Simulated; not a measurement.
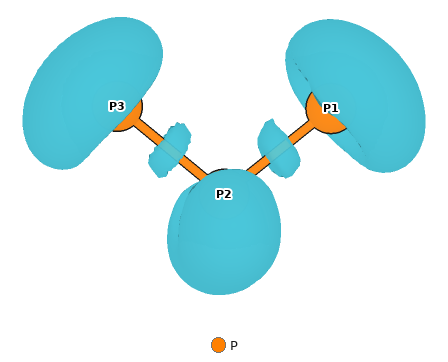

Figure 1: P₃ (charge −1, quintet). Isosurface of the ELF at 0.8 (cyan), seen across its widest extent. Only the valence region is drawn (cores and ρ < 0.01 e/Å³ removed).

Geometry: PBE-D4/def2-TZVPD; the highest occupied orbital lies above zero, a sign that basis and functional describe the outermost electron poorly.

Level of theory: UKS PBE0-D4/def2-TZVPD.

```xyz
3

P    -0.3033    0.4155    1.6447
P     0.8951   -0.0152   -0.0765
P    -0.5918   -0.4002   -1.5682
```

Question: Identify the bonds, lone pairs and shells in this picture.

Answer: The ELF exceeds this value in two regions between bonded P–P atoms (shared pairs), two rings or bowls of non-bonding electrons around P and one lobe on P, pointing away from the bonds (non-bonding electrons).

Values along some short contacts:
P–P (2.14 Å): the ELF peaks at about 0.85 between the atoms, as expected for a shared electron pair.

The PBE0-D4/def2-TZVPD single point behind this (3 atoms in its input) took 1.9 s (wall time) on 4 threads of Arm Neoverse V2. The command was `dft run in.yaml --threads 4 --pin off --events-out ev --progress --plain --max-ram 3916MiB`. The host was shared, and the program was a development build.
